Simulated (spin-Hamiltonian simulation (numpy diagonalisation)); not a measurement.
# Magnetometry of isolated spins: tetrahedral Co²⁺

Computed from a spin Hamiltonian for tetrahedral Co²⁺ in a powder, as isolated centres without exchange between them. Spin S = 3/2; g = 2.3282; D = 74300 MHz; E = 16700 MHz. χ is taken as moment over field at 0.1 T.

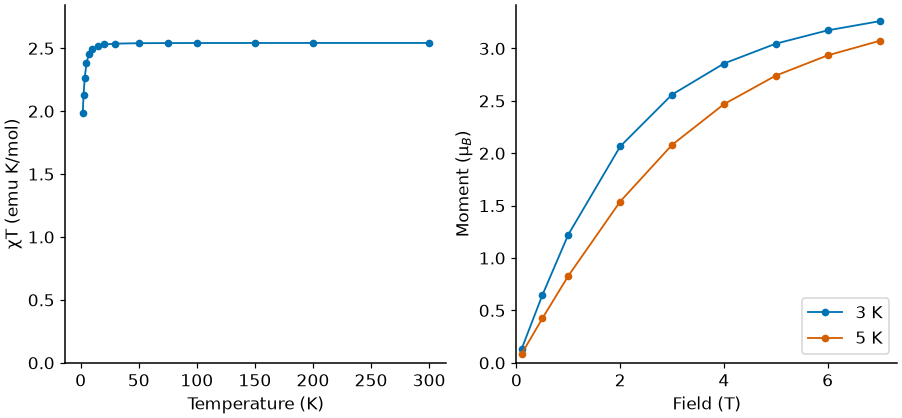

At 300 K χT is 2.542 emu K/mol, an effective moment of 4.51 μ_B. Free spins with S = 3/2 and these g values give the same: N_A μ_B² g² S(S + 1)/3k_B = 2.542. On cooling to 1.8 K it falls by 22 %. Saturation in the field of 0.1 T would account for 0.2 %; the rest comes from the zero-field splitting, which leaves mainly its lowest levels filled. At 3 K and 7 T the moment is 3.26 μ_B, short of g S = 3.49 μ_B, since the zero-field splitting holds part of the spins back.
